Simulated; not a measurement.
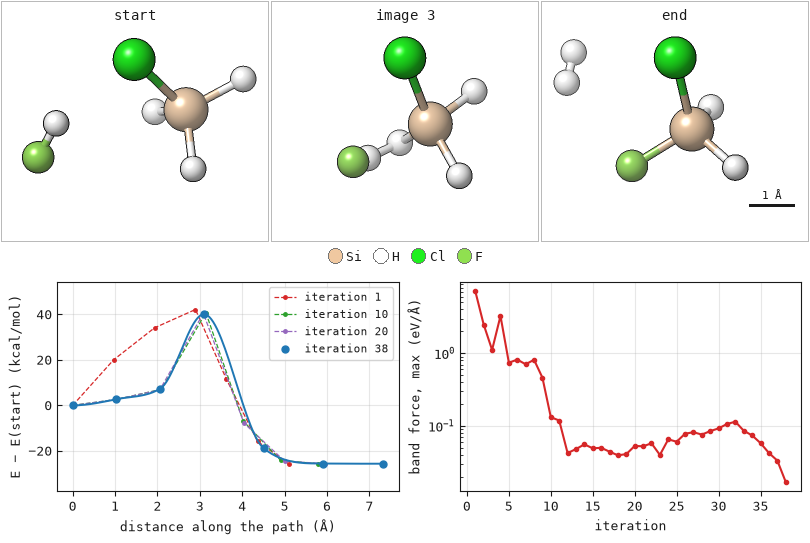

A search for the minimum-energy path of SiH4ClF, made up of SiH₃Cl and HF by the nudged elastic band. Images are numbered from 0 (start) to 6 (end). The plot follows the band through its iterations. Style: ball-and-stick. Shown at a tilt.

Theory: RKS B3LYP-D4/def2-mTZVP. Set-up: 5 movable images; climbing image; force threshold 0.03 eV/Å; iteration limit 60; starting path through a guess of the saddle point.

Q: Judge this run.

A: The result is final at these settings. The band converged in 38 iterations. The largest component of the band force went from 7.1 to 0.017 eV/Å. The climbing image converged on the top of the path. Its vibrational analysis gives one imaginary mode (1290i cm⁻¹), as a transition state must have. The first iteration put the highest image at 42.2 kcal/mol. The highest point, image 3, lies 40.1 kcal/mol above the start and 65.7 kcal/mol above the end; the end is at −25.6 kcal/mol relative to the start.

Limits of the set-up: the start holds two separate molecules, 2.3 Å apart at their closest, whose relative position is a soft coordinate.

Cost: 3.4 min on 2 threads of Arm Neoverse V2 (shared host), peak memory 0.15 GiB.
